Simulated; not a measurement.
# Counting the atoms in a cell of Zn₃CdSe₄

Zn₃CdSe₄ (space group P4̄3m, No. 215), with a = 5.677 Å. The picture shows the structure after relaxing cell and atoms with LDA.

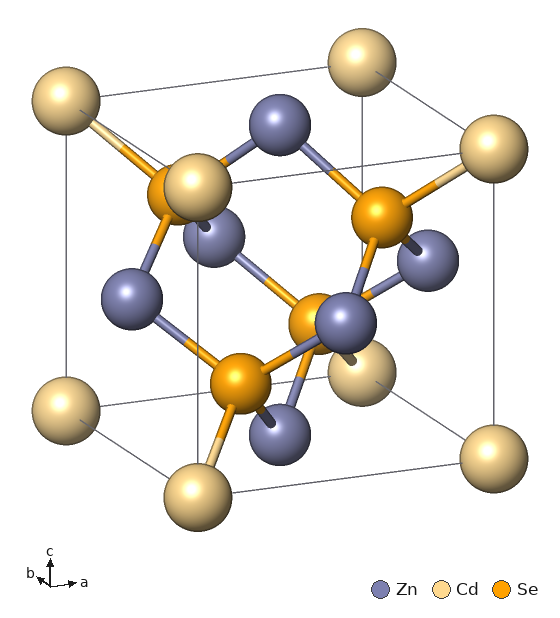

An atom on a face belongs half to this cell, one on an edge a quarter and one at a corner an eighth, since the neighbouring cells share it. That gives:

```
element        place  drawn  share of each  atoms
     Zn    on a face      6            1/2      3
     Cd  at a corner      8            1/8      1
     Se       inside      4              1      4
```

So the cell holds 3 Zn, 1 Cd and 4 Se, which is one formula unit of Zn₃CdSe₄.

Its volume is 182.93 Å³ and the atoms in it weigh 624.44 u, so the density is 624.44 × 1.6605 / 182.93 = 5.67 g/cm³.

This arrangement was built for the calculation; it isn't taken from a measured crystal.

Run time: 24 s on 8 threads of Intel Xeon at 2.70GHz, shared host (cell relaxation, LDA, Zn3CdSe4, 8 atoms, k-mesh 6×6×6, cutoff 420 eV).
